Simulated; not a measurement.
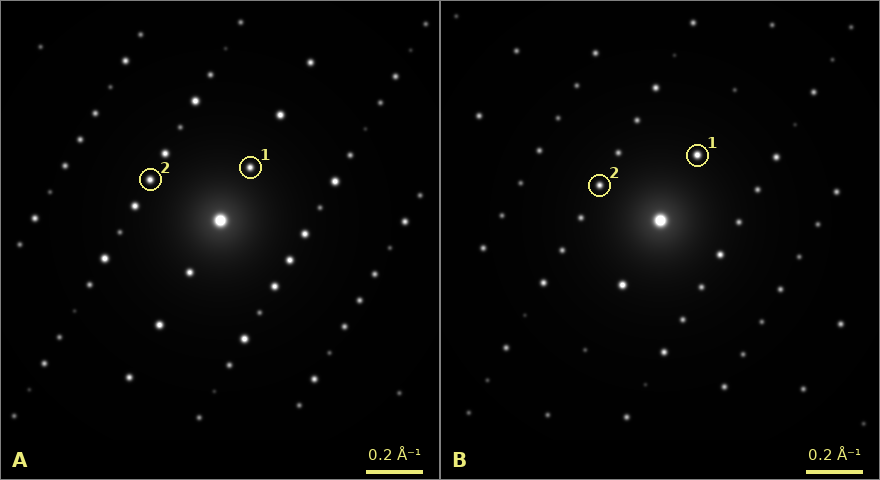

Kinematic electron diffraction patterns (300 kV, B = 0.5 Å², same scale) along [110] of the run's own cell, for the start and the end of one relaxation of CaCl with DFT PBE, scalar-relativistic, plane waves, PAW. k mesh 12×12×6. The start is a generated model structure, and the relaxation ends in the nearest stationary point of its symmetry, not necessarily the ground state. Spot 1 is 0 0 -2 and spot 2 is -1 1 0 in both.

Start structure:

```yaml
crystal:
  lattice:
    - [4.60887, 0.00000, 0.00000]
    - [-2.30444, 3.99140, 0.00000]
    - [0.00000, 0.00000, 7.40327]
  atoms:
    - { symbol: Ca, position: [0.33333, 0.66667, 0.99774] }
    - { symbol: Ca, position: [0.66667, 0.33333, 0.49774] }
    - { symbol: Cl, position: [0.33333, 0.66667, 0.38436] }
    - { symbol: Cl, position: [0.66667, 0.33333, 0.88436] }
```

Question: Which pattern belongs to the start structure, and which to the relaxed one?

Answer: B is the start: its cell gives d(1) = 3.702 Å, d(2) = 3.991 Å and an angle of 90.0°. A is the relaxed structure, with d(1) = 4.584 Å (+23.8 %), d(2) = 3.444 Å (-13.7 %) and 90.0°.

Question: Name reflections whose intensity changes strongly on relaxation.

Answer: 0 0 4 goes from 1.1 to 91 % of the strongest spot; 1 -1 4 goes from 0.22 to 15 % of the strongest spot; 1 -1 -5 goes from 16 to 0.26 % of the strongest spot.

Question: Summarise the relaxation behind the change.

Answer: The volume changed by -7.8 % to 31.38 Å³ an atom; with the mean shift removed, the atoms moved by up to 0.38 Å relative to the cell; the space group stayed P6_3mc (No. 186); the free energy fell by 110 meV an atom. Relaxed cell: a = 3.976 Å, b = 3.976 Å, c = 9.168 Å, α = 90.00°, β = 90.00°, γ = 120.00°.

Time and hardware: the PBE cell relaxation behind this (4 atoms in its input) took 7.1 min on one thread of Arm Neoverse V1, with a peak memory of 0.46 GiB. Command: `dft run input.yaml --threads 1 --pin off --max-ram 2560MiB --backend cpu --events-out ev --progress --plain --runs-dir out`. The host was shared, so the time is rough. The program was a development build.
